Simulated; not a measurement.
Input

```
crystal:
  periodic: [false, false, false]
  atoms:
    - {symbol: C, position_ang: [-1.748623, -0.604539, 0.844876]}
    - {symbol: F, position_ang: [-2.225901, 1.583736, -0.891174]}
    - {symbol: Li, position_ang: [-3.382930, -1.814366, 0.463004]}
    - {symbol: Si, position_ang: [-2.799017, 0.715459, 0.381944]}
    - {symbol: H, position_ang: [-0.982184, -1.023734, 1.495691]}
basis:
  gaussian:
    orbitals: def2-TZVPD
magnetization:
  spin_polarized: true
  initial_magnetization: 1
hamiltonian:
  xc: pbe0
output: {forces: true, orbitals: {seedname: orbitals}}
```

Run with:

```sh
dft run input.yaml --threads 1 --pin off --max-ram 2610MiB --events-out events.jsonl --progress --plain --runs-dir runs
```

Geometry: B3LYP/6-31G*.

Computed with isolated molecule in a Gaussian basis; Kohn-Sham density functional theory, functional PBE0.

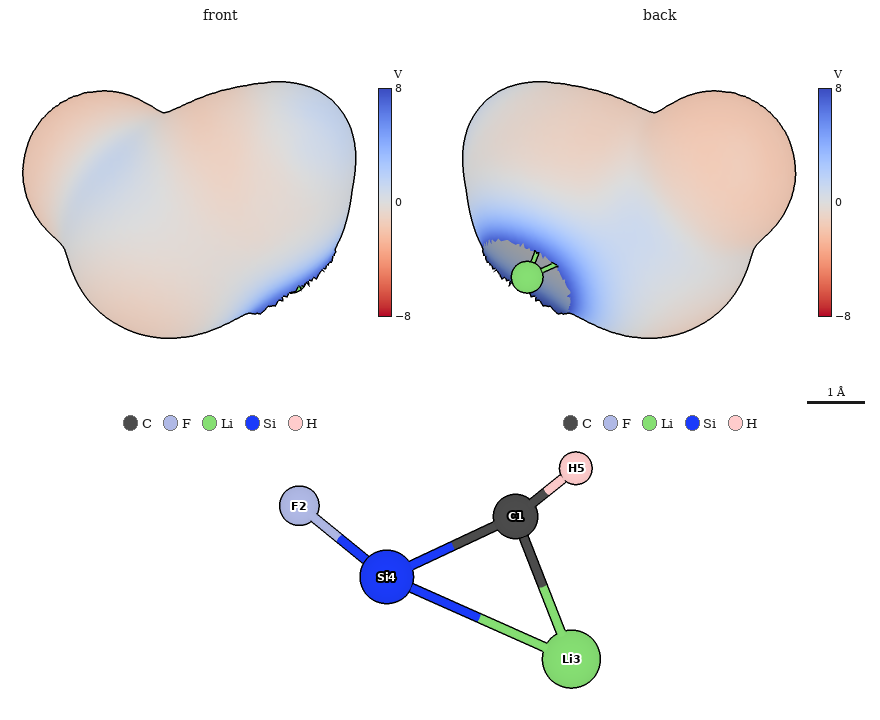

CHFLiSi (doublet). The molecular electrostatic potential painted on the density surface at 0.004 e/bohr³, seen from the front and from behind; red is negative and blue positive. The bare structure is drawn below in the same view.

Q: Describe the electrostatic potential map.

A: The most negative region (about −1.8 V) lies over F2, the most positive (about +6.9 V) over Li3.

Run time: the run behind this (5 atoms in its input) took 9.9 s on one thread of Arm Neoverse V1. The host was shared with other jobs. The program was a development build.
